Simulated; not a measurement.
Molecular dynamics of C₂H₃AlSi (part 1 of 4)

The run: molecular dynamics of C₂H₃AlSi. Method and program: UKS revPBE/def2-SVP.

It belongs to a series of runs on one base structure; here: dynamics from the highest image of the converged band. Figures and captions count atoms from 1; the log counts them from 0 in places.

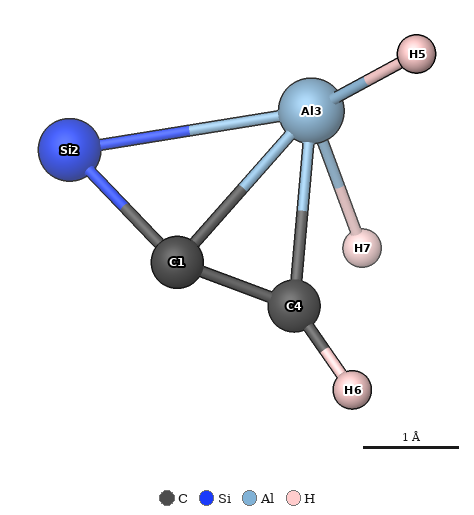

*The starting structure (ball-and-stick view, seen at a tilt; atoms are numbered from 1 in the order of the input). Sticks mark near contacts.*

### Input file
```yaml
crystal:
  periodic: [false, false, false]
  atoms:
    - { symbol: C, position_ang: [-0.855813, -0.829253, 0.434375] }
    - { symbol: Si, position_ang: [0.196706, -1.893839, 1.444601] }
    - { symbol: Al, position_ang: [1.15294, -0.15551, -0.206277] }
    - { symbol: C, position_ang: [-0.846375, 0.434232, 0.010874] }
    - { symbol: H, position_ang: [1.558443, 0.000515, -1.754067] }
    - { symbol: H, position_ang: [-1.55786, 1.192987, -0.348681] }
    - { symbol: H, position_ang: [0.351959, 1.250878, 0.419184] }
magnetization:
  spin_polarized: true
basis:
  gaussian: { orbitals: def2-SVP }
hamiltonian:
  xc: revpbe
md:
  timestep: 0.5
  n_steps: 200
  ensemble: nve
  temperature: 300.0
  initial_velocities: maxwell_boltzmann
  seed: 11519
```

Command:
```bash
dft run input.yaml --threads 2 --pin off --max-ram 3072MiB --backend cpu --events-out ev --progress --plain --runs-dir out
```

### Output
```
Engine: dft, x86_64-unknown-linux-gnu
Functional definition: revPBE
  parameter kappa = 1.245
  parameter beta = 0.06672455060314922
  exchange = pbe_x(kappa = kappa, mu = beta*pi^2/3)
  correlation = pbe_c(beta = beta)
879 factors; their error is unknown
mean field evaluation 1: about -16565.5828 eV, gradient 5.4e1 eV
mean field evaluation 2: about -16392.4148 eV, gradient 1.4e2 eV
mean field evaluation 4: about -16574.8603 eV, gradient 2.9e1 eV
mean field evaluation 8: about -16583.2302 eV, gradient 3.1e-1 eV
mean field evaluation 16: about -16583.1695 eV, gradient 3.2e-4 eV
mean field evaluation 32: about -16583.1572 eV, gradient 2.2e-1 eV
mean field -16583.16954343 eV, -609.4202402449 hartree, gradient 3.5e-6 eV, S^2 0.000000; 4 other end points of the search recorded, 0 dependent functions left out
the calculation of the forces begins
reference -16583.16958930 eV, -609.4202419309 hartree; 21, 21 occupied and 58, 58 virtual orbitals, 879 factors
md step     0: t =     0.00 fs  T =   300.0 K  F+E_penalty+E_count = -16583.16954343 eV  E_kin = 0.193890 eV  conserved = -16582.97565343 eV  (110 SCF iters)
these checks for a lower state are left out or cut short: starts, cluster_reference, orbital_swaps, neighbouring_geometries, increment
879 factors; their error is unknown
mean field -16583.16857634 eV, -609.4202047053 hartree, gradient 8.4e-6 eV, S^2 0.000000; 0 other end points of the search recorded, 0 dependent functions left out
the calculation of the forces begins
reference -16583.16862225 eV, -609.4202063921 hartree; 21, 21 occupied and 58, 58 virtual orbitals, 879 factors
md step     1: t =     0.50 fs  T =   298.5 K  F+E_penalty+E_count = -16583.16857634 eV  E_kin = 0.192931 eV  conserved = -16582.97564486 eV  (53 SCF iters)
[... from here on the SCF iterations and repeated set-up lines of each step are left out, up to the last step ...]
md step     2: t =     1.00 fs  T =   294.3 K  F+E_penalty+E_count = -16583.16582560 eV  E_kin = 0.190219 eV  conserved = -16582.97560700 eV  (51 SCF iters)
md step     3: t =     1.50 fs  T =   288.4 K  F+E_penalty+E_count = -16583.16191903 eV  E_kin = 0.186368 eV  conserved = -16582.97555149 eV  (51 SCF iters)
md step     4: t =     2.00 fs  T =   282.0 K  F+E_penalty+E_count = -16583.15775950 eV  E_kin = 0.182267 eV  conserved = -16582.97549298 eV  (59 SCF iters)
md step     5: t =     2.50 fs  T =   276.7 K  F+E_penalty+E_count = -16583.15429722 eV  E_kin = 0.178853 eV  conserved = -16582.97544415 eV  (45 SCF iters)
md step     6: t =     3.00 fs  T =   273.7 K  F+E_penalty+E_count = -16583.15232437 eV  E_kin = 0.176911 eV  conserved = -16582.97541351 eV  (58 SCF iters)
md step     7: t =     3.50 fs  T =   273.8 K  F+E_penalty+E_count = -16583.15233517 eV  E_kin = 0.176930 eV  conserved = -16582.97540492 eV  (56 SCF iters)
md step     8: t =     4.00 fs  T =   277.0 K  F+E_penalty+E_count = -16583.15447195 eV  E_kin = 0.179056 eV  conserved = -16582.97541553 eV  (40 SCF iters)
md step     9: t =     4.50 fs  T =   283.4 K  F+E_penalty+E_count = -16583.15857000 eV  E_kin = 0.183133 eV  conserved = -16582.97543724 eV  (39 SCF iters)
md step    10: t =     5.00 fs  T =   292.2 K  F+E_penalty+E_count = -16583.16429026 eV  E_kin = 0.188832 eV  conserved = -16582.97545780 eV  (39 SCF iters)
md step    11: t =     5.50 fs  T =   303.0 K  F+E_penalty+E_count = -16583.17131725 eV  E_kin = 0.195854 eV  conserved = -16582.97546369 eV  (39 SCF iters)
md step    12: t =     6.00 fs  T =   315.8 K  F+E_penalty+E_count = -16583.17957432 eV  E_kin = 0.204130 eV  conserved = -16582.97544470 eV  (39 SCF iters)
md step    13: t =     6.50 fs  T =   331.1 K  F+E_penalty+E_count = -16583.18938420 eV  E_kin = 0.213986 eV  conserved = -16582.97539846 eV  (39 SCF iters)
md step    14: t =     7.00 fs  T =   349.9 K  F+E_penalty+E_count = -16583.20149979 eV  E_kin = 0.226165 eV  conserved = -16582.97533518 eV  (39 SCF iters)
md step    15: t =     7.50 fs  T =   373.9 K  F+E_penalty+E_count = -16583.21695026 eV  E_kin = 0.241676 eV  conserved = -16582.97527430 eV  (39 SCF iters)
md step    16: t =     8.00 fs  T =   404.6 K  F+E_penalty+E_count = -16583.23673198 eV  E_kin = 0.261492 eV  conserved = -16582.97523990 eV  (38 SCF iters)
md step    17: t =     8.50 fs  T =   442.8 K  F+E_penalty+E_count = -16583.26144572 eV  E_kin = 0.286197 eV  conserved = -16582.97524835 eV  (38 SCF iters)
md step    18: t =     9.00 fs  T =   488.5 K  F+E_penalty+E_count = -16583.29104612 eV  E_kin = 0.315745 eV  conserved = -16582.97530124 eV  (39 SCF iters)
md step    19: t =     9.50 fs  T =   540.7 K  F+E_penalty+E_count = -16583.32482212 eV  E_kin = 0.349439 eV  conserved = -16582.97538351 eV  (39 SCF iters)
md step    20: t =    10.00 fs  T =   597.5 K  F+E_penalty+E_count = -16583.36162392 eV  E_kin = 0.386152 eV  conserved = -16582.97547143 eV  (38 SCF iters)
md step    21: t =    10.50 fs  T =   657.1 K  F+E_penalty+E_count = -16583.40022519 eV  E_kin = 0.424683 eV  conserved = -16582.97554269 eV  (38 SCF iters)
md step    22: t =    11.00 fs  T =   718.1 K  F+E_penalty+E_count = -16583.43966245 eV  E_kin = 0.464077 eV  conserved = -16582.97558517 eV  (37 SCF iters)
md step    23: t =    11.50 fs  T =   779.6 K  F+E_penalty+E_count = -16583.47942376 eV  E_kin = 0.503825 eV  conserved = -16582.97559893 eV  (38 SCF iters)
md step    24: t =    12.00 fs  T =   841.5 K  F+E_penalty+E_count = -16583.51944706 eV  E_kin = 0.543853 eV  conserved = -16582.97559413 eV  (38 SCF iters)
md step    25: t =    12.50 fs  T =   904.2 K  F+E_penalty+E_count = -16583.55996217 eV  E_kin = 0.584377 eV  conserved = -16582.97558565 eV  (38 SCF iters)
md step    26: t =    13.00 fs  T =   968.1 K  F+E_penalty+E_count = -16583.60125436 eV  E_kin = 0.625666 eV  conserved = -16582.97558841 eV  (38 SCF iters)
md step    27: t =    13.50 fs  T =  1033.3 K  F+E_penalty+E_count = -16583.64342666 eV  E_kin = 0.667813 eV  conserved = -16582.97561371 eV  (39 SCF iters)
md step    28: t =    14.00 fs  T =  1099.4 K  F+E_penalty+E_count = -16583.68622245 eV  E_kin = 0.710556 eV  conserved = -16582.97566675 eV  (38 SCF iters)
md step    29: t =    14.50 fs  T =  1165.4 K  F+E_penalty+E_count = -16583.72895139 eV  E_kin = 0.753208 eV  conserved = -16582.97574385 eV  (39 SCF iters)
md step    30: t =    15.00 fs  T =  1229.6 K  F+E_penalty+E_count = -16583.77054999 eV  E_kin = 0.794717 eV  conserved = -16582.97583319 eV  (39 SCF iters)
md step    31: t =    15.50 fs  T =  1290.2 K  F+E_penalty+E_count = -16583.80977473 eV  E_kin = 0.833858 eV  conserved = -16582.97591665 eV  (39 SCF iters)
md step    32: t =    16.00 fs  T =  1345.4 K  F+E_penalty+E_count = -16583.84549051 eV  E_kin = 0.869516 eV  conserved = -16582.97597453 eV  (39 SCF iters)
md step    33: t =    16.50 fs  T =  1394.1 K  F+E_penalty+E_count = -16583.87697541 eV  E_kin = 0.900982 eV  conserved = -16582.97599331 eV  (39 SCF iters)
md step    34: t =    17.00 fs  T =  1436.1 K  F+E_penalty+E_count = -16583.90412429 eV  E_kin = 0.928152 eV  conserved = -16582.97597277 eV  (39 SCF iters)
md step    35: t =    17.50 fs  T =  1472.2 K  F+E_penalty+E_count = -16583.92743638 eV  E_kin = 0.951506 eV  conserved = -16582.97593024 eV  (38 SCF iters)
md step    36: t =    18.00 fs  T =  1503.7 K  F+E_penalty+E_count = -16583.94774078 eV  E_kin = 0.971847 eV  conserved = -16582.97589412 eV  (38 SCF iters)
md step    37: t =    18.50 fs  T =  1531.6 K  F+E_penalty+E_count = -16583.96575657 eV  E_kin = 0.989866 eV  conserved = -16582.97589012 eV  (38 SCF iters)
md step    38: t =    19.00 fs  T =  1556.2 K  F+E_penalty+E_count = -16583.98169616 eV  E_kin = 1.005769 eV  conserved = -16582.97592751 eV  (38 SCF iters)
md step    39: t =    19.50 fs  T =  1576.9 K  F+E_penalty+E_count = -16583.99512254 eV  E_kin = 1.019129 eV  conserved = -16582.97599328 eV  (37 SCF iters)
md step    40: t =    20.00 fs  T =  1592.3 K  F+E_penalty+E_count = -16584.00514398 eV  E_kin = 1.029084 eV  conserved = -16582.97605973 eV  (38 SCF iters)
md step    41: t =    20.50 fs  T =  1601.0 K  F+E_penalty+E_count = -16584.01083764 eV  E_kin = 1.034739 eV  conserved = -16582.97609866 eV  (38 SCF iters)
md step    42: t =    21.00 fs  T =  1602.3 K  F+E_penalty+E_count = -16584.01168430 eV  E_kin = 1.035590 eV  conserved = -16582.97609420 eV  (38 SCF iters)
md step    43: t =    21.50 fs  T =  1596.4 K  F+E_penalty+E_count = -16584.00782207 eV  E_kin = 1.031776 eV  conserved = -16582.97604641 eV  (37 SCF iters)
md step    44: t =    22.00 fs  T =  1584.5 K  F+E_penalty+E_count = -16584.00005157 eV  E_kin = 1.024082 eV  conserved = -16582.97596933 eV  (38 SCF iters)
md step    45: t =    22.50 fs  T =  1568.5 K  F+E_penalty+E_count = -16583.98963377 eV  E_kin = 1.013752 eV  conserved = -16582.97588198 eV  (37 SCF iters)
md step    46: t =    23.00 fs  T =  1550.7 K  F+E_penalty+E_count = -16583.97799278 eV  E_kin = 1.002190 eV  conserved = -16582.97580256 eV  (37 SCF iters)
md step    47: t =    23.50 fs  T =  1532.8 K  F+E_penalty+E_count = -16583.96642433 eV  E_kin = 0.990680 eV  conserved = -16582.97574439 eV  (38 SCF iters)
md step    48: t =    24.00 fs  T =  1516.6 K  F+E_penalty+E_count = -16583.95587894 eV  E_kin = 0.980165 eV  conserved = -16582.97571406 eV  (37 SCF iters)
md step    49: t =    24.50 fs  T =  1502.6 K  F+E_penalty+E_count = -16583.94685107 eV  E_kin = 0.971139 eV  conserved = -16582.97571166 eV  (37 SCF iters)
md step    50: t =    25.00 fs  T =  1491.0 K  F+E_penalty+E_count = -16583.93937754 eV  E_kin = 0.963647 eV  conserved = -16582.97573101 eV  (37 SCF iters)
md step    51: t =    25.50 fs  T =  1481.3 K  F+E_penalty+E_count = -16583.93313576 eV  E_kin = 0.957374 eV  conserved = -16582.97576128 eV  (38 SCF iters)
md step    52: t =    26.00 fs  T =  1472.7 K  F+E_penalty+E_count = -16583.92761489 eV  E_kin = 0.951826 eV  conserved = -16582.97578921 eV  (60 SCF iters)
md step    53: t =    26.50 fs  T =  1464.5 K  F+E_penalty+E_count = -16583.92231830 eV  E_kin = 0.946514 eV  conserved = -16582.97580386 eV  (38 SCF iters)
md step    54: t =    27.00 fs  T =  1456.2 K  F+E_penalty+E_count = -16583.91693402 eV  E_kin = 0.941133 eV  conserved = -16582.97580117 eV  (38 SCF iters)
md step    55: t =    27.50 fs  T =  1447.7 K  F+E_penalty+E_count = -16583.91140434 eV  E_kin = 0.935619 eV  conserved = -16582.97578562 eV  (38 SCF iters)
md step    56: t =    28.00 fs  T =  1439.1 K  F+E_penalty+E_count = -16583.90585104 eV  E_kin = 0.930079 eV  conserved = -16582.97577183 eV  (37 SCF iters)
md step    57: t =    28.50 fs  T =  1430.6 K  F+E_penalty+E_count = -16583.90035741 eV  E_kin = 0.924579 eV  conserved = -16582.97577830 eV  (38 SCF iters)
md step    58: t =    29.00 fs  T =  1421.7 K  F+E_penalty+E_count = -16583.89469559 eV  E_kin = 0.918877 eV  conserved = -16582.97581869 eV  (37 SCF iters)
md step    59: t =    29.50 fs  T =  1411.5 K  F+E_penalty+E_count = -16583.88813560 eV  E_kin = 0.912243 eV  conserved = -16582.97589253 eV  (37 SCF iters)
md step    60: t =    30.00 fs  T =  1397.9 K  F+E_penalty+E_count = -16583.87946081 eV  E_kin = 0.903477 eV  conserved = -16582.97598371 eV  (37 SCF iters)
md step    61: t =    30.50 fs  T =  1378.8 K  F+E_penalty+E_count = -16583.86721561 eV  E_kin = 0.891148 eV  conserved = -16582.97606714 eV  (37 SCF iters)
md step    62: t =    31.00 fs  T =  1352.3 K  F+E_penalty+E_count = -16583.85009416 eV  E_kin = 0.873977 eV  conserved = -16582.97611689 eV  (38 SCF iters)
md step    63: t =    31.50 fs  T =  1317.1 K  F+E_penalty+E_count = -16583.82732826 eV  E_kin = 0.851211 eV  conserved = -16582.97611725 eV  (38 SCF iters)
md step    64: t =    32.00 fs  T =  1273.2 K  F+E_penalty+E_count = -16583.79893125 eV  E_kin = 0.822866 eV  conserved = -16582.97606476 eV  (37 SCF iters)
md step    65: t =    32.50 fs  T =  1222.0 K  F+E_penalty+E_count = -16583.76574058 eV  E_kin = 0.789771 eV  conserved = -16582.97596942 eV  (37 SCF iters)
md step    66: t =    33.00 fs  T =  1165.7 K  F+E_penalty+E_count = -16583.72926331 eV  E_kin = 0.753414 eV  conserved = -16582.97584911 eV  (37 SCF iters)
md step    67: t =    33.50 fs  T =  1107.3 K  F+E_penalty+E_count = -16583.69139453 eV  E_kin = 0.715670 eV  conserved = -16582.97572455 eV  (37 SCF iters)
md step    68: t =    34.00 fs  T =  1049.8 K  F+E_penalty+E_count = -16583.65408743 eV  E_kin = 0.678472 eV  conserved = -16582.97561549 eV  (37 SCF iters)
md step    69: t =    34.50 fs  T =   995.7 K  F+E_penalty+E_count = -16583.61903970 eV  E_kin = 0.643503 eV  conserved = -16582.97553712 eV  (37 SCF iters)
md step    70: t =    35.00 fs  T =   946.9 K  F+E_penalty+E_count = -16583.58744889 eV  E_kin = 0.611950 eV  conserved = -16582.97549854 eV  (37 SCF iters)
md step    71: t =    35.50 fs  T =   904.2 K  F+E_penalty+E_count = -16583.55987273 eV  E_kin = 0.584373 eV  conserved = -16582.97550016 eV  (37 SCF iters)
md step    72: t =    36.00 fs  T =   867.5 K  F+E_penalty+E_count = -16583.53622273 eV  E_kin = 0.560689 eV  conserved = -16582.97553401 eV  (37 SCF iters)
md step    73: t =    36.50 fs  T =   836.0 K  F+E_penalty+E_count = -16583.51589195 eV  E_kin = 0.540307 eV  conserved = -16582.97558503 eV  (37 SCF iters)
md step    74: t =    37.00 fs  T =   808.2 K  F+E_penalty+E_count = -16583.49799413 eV  E_kin = 0.522360 eV  conserved = -16582.97563420 eV  (37 SCF iters)
md step    75: t =    37.50 fs  T =   782.9 K  F+E_penalty+E_count = -16583.48166216 eV  E_kin = 0.505998 eV  conserved = -16582.97566408 eV  (37 SCF iters)
md step    76: t =    38.00 fs  T =   759.2 K  F+E_penalty+E_count = -16583.46632476 eV  E_kin = 0.490660 eV  conserved = -16582.97566432 eV  (37 SCF iters)
md step    77: t =    38.50 fs  T =   736.9 K  F+E_penalty+E_count = -16583.45187314 eV  E_kin = 0.476237 eV  conserved = -16582.97563600 eV  (37 SCF iters)
md step    78: t =    39.00 fs  T =   716.5 K  F+E_penalty+E_count = -16583.43865180 eV  E_kin = 0.463060 eV  conserved = -16582.97559169 eV  (37 SCF iters)
md step    79: t =    39.50 fs  T =   698.9 K  F+E_penalty+E_count = -16583.42726992 eV  E_kin = 0.451719 eV  conserved = -16582.97555112 eV  (37 SCF iters)
md step    80: t =    40.00 fs  T =   685.1 K  F+E_penalty+E_count = -16583.41830788 eV  E_kin = 0.442776 eV  conserved = -16582.97553162 eV  (37 SCF iters)
md step    81: t =    40.50 fs  T =   675.4 K  F+E_penalty+E_count = -16583.41205459 eV  E_kin = 0.436515 eV  conserved = -16582.97553996 eV  (37 SCF iters)
md step    82: t =    41.00 fs  T =   669.7 K  F+E_penalty+E_count = -16583.40839944 eV  E_kin = 0.432830 eV  conserved = -16582.97556967 eV  (37 SCF iters)
md step    83: t =    41.50 fs  T =   667.4 K  F+E_penalty+E_count = -16583.40692291 eV  E_kin = 0.431318 eV  conserved = -16582.97560469 eV  (37 SCF iters)
md step    84: t =    42.00 fs  T =   667.6 K  F+E_penalty+E_count = -16583.40712949 eV  E_kin = 0.431501 eV  conserved = -16582.97562799 eV  (37 SCF iters)
md step    85: t =    42.50 fs  T =   670.1 K  F+E_penalty+E_count = -16583.40870256 eV  E_kin = 0.433074 eV  conserved = -16582.97562864 eV  (79 SCF iters)
md step    86: t =    43.00 fs  T =   674.7 K  F+E_penalty+E_count = -16583.41167151 eV  E_kin = 0.436067 eV  conserved = -16582.97560490 eV  (38 SCF iters)
md step    87: t =    43.50 fs  T =   682.2 K  F+E_penalty+E_count = -16583.41643929 eV  E_kin = 0.440876 eV  conserved = -16582.97556330 eV  (38 SCF iters)
md step    88: t =    44.00 fs  T =   693.4 K  F+E_penalty+E_count = -16583.42368313 eV  E_kin = 0.448168 eV  conserved = -16582.97551545 eV  (37 SCF iters)
md step    89: t =    44.50 fs  T =   709.7 K  F+E_penalty+E_count = -16583.43417790 eV  E_kin = 0.458705 eV  conserved = -16582.97547325 eV  (37 SCF iters)
md step    90: t =    45.00 fs  T =   732.1 K  F+E_penalty+E_count = -16583.44860473 eV  E_kin = 0.473158 eV  conserved = -16582.97544694 eV  (37 SCF iters)
md step    91: t =    45.50 fs  T =   761.2 K  F+E_penalty+E_count = -16583.46738829 eV  E_kin = 0.491945 eV  conserved = -16582.97544295 eV  (37 SCF iters)
md step    92: t =    46.00 fs  T =   797.0 K  F+E_penalty+E_count = -16583.49059364 eV  E_kin = 0.515131 eV  conserved = -16582.97546297 eV  (38 SCF iters)
md step    93: t =    46.50 fs  T =   839.2 K  F+E_penalty+E_count = -16583.51789758 eV  E_kin = 0.542394 eV  conserved = -16582.97550406 eV  (37 SCF iters)
md step    94: t =    47.00 fs  T =   886.7 K  F+E_penalty+E_count = -16583.54863682 eV  E_kin = 0.573078 eV  conserved = -16582.97555844 eV  (37 SCF iters)
md step    95: t =    47.50 fs  T =   938.1 K  F+E_penalty+E_count = -16583.58192900 eV  E_kin = 0.606314 eV  conserved = -16582.97561528 eV  (37 SCF iters)
md step    96: t =    48.00 fs  T =   992.1 K  F+E_penalty+E_count = -16583.61684360 eV  E_kin = 0.641181 eV  conserved = -16582.97566265 eV  (37 SCF iters)
md step    97: t =    48.50 fs  T =  1047.3 K  F+E_penalty+E_count = -16583.65258599 eV  E_kin = 0.676895 eV  conserved = -16582.97569127 eV  (37 SCF iters)
md step    98: t =    49.00 fs  T =  1103.1 K  F+E_penalty+E_count = -16583.68863823 eV  E_kin = 0.712940 eV  conserved = -16582.97569840 eV  (38 SCF iters)
md step    99: t =    49.50 fs  T =  1159.1 K  F+E_penalty+E_count = -16583.72479896 eV  E_kin = 0.749109 eV  conserved = -16582.97568982 eV  (38 SCF iters)
md step   100: t =    50.00 fs  T =  1215.2 K  F+E_penalty+E_count = -16583.76109117 eV  E_kin = 0.785412 eV  conserved = -16582.97567940 eV  (38 SCF iters)
md step   101: t =    50.50 fs  T =  1271.7 K  F+E_penalty+E_count = -16583.79755726 eV  E_kin = 0.821874 eV  conserved = -16582.97568281 eV  (38 SCF iters)
md step   102: t =    51.00 fs  T =  1328.1 K  F+E_penalty+E_count = -16583.83403004 eV  E_kin = 0.858320 eV  conserved = -16582.97570995 eV  (38 SCF iters)
md step   103: t =    51.50 fs  T =  1383.6 K  F+E_penalty+E_count = -16583.86999608 eV  E_kin = 0.894237 eV  conserved = -16582.97575879 eV  (37 SCF iters)
md step   104: t =    52.00 fs  T =  1437.1 K  F+E_penalty+E_count = -16583.90463736 eV  E_kin = 0.928822 eV  conserved = -16582.97581563 eV  (38 SCF iters)
md step   105: t =    52.50 fs  T =  1487.2 K  F+E_penalty+E_count = -16583.93704493 eV  E_kin = 0.961183 eV  conserved = -16582.97586193 eV  (38 SCF iters)
md step   106: t =    53.00 fs  T =  1532.8 K  F+E_penalty+E_count = -16583.96650671 eV  E_kin = 0.990625 eV  conserved = -16582.97588214 eV  (38 SCF iters)
md step   107: t =    53.50 fs  T =  1573.4 K  F+E_penalty+E_count = -16583.99274443 eV  E_kin = 1.016874 eV  conserved = -16582.97587027 eV  (38 SCF iters)
```

Cost: the revPBE/def2-SVP dynamics run behind this (7 atoms in its input) took 4.2 min of wall time on 2 threads of Intel Xeon Platinum 8488C (Sapphire Rapids), with a peak memory of 0.2 GiB. The host was shared, so the time is rough. The program was a development build.
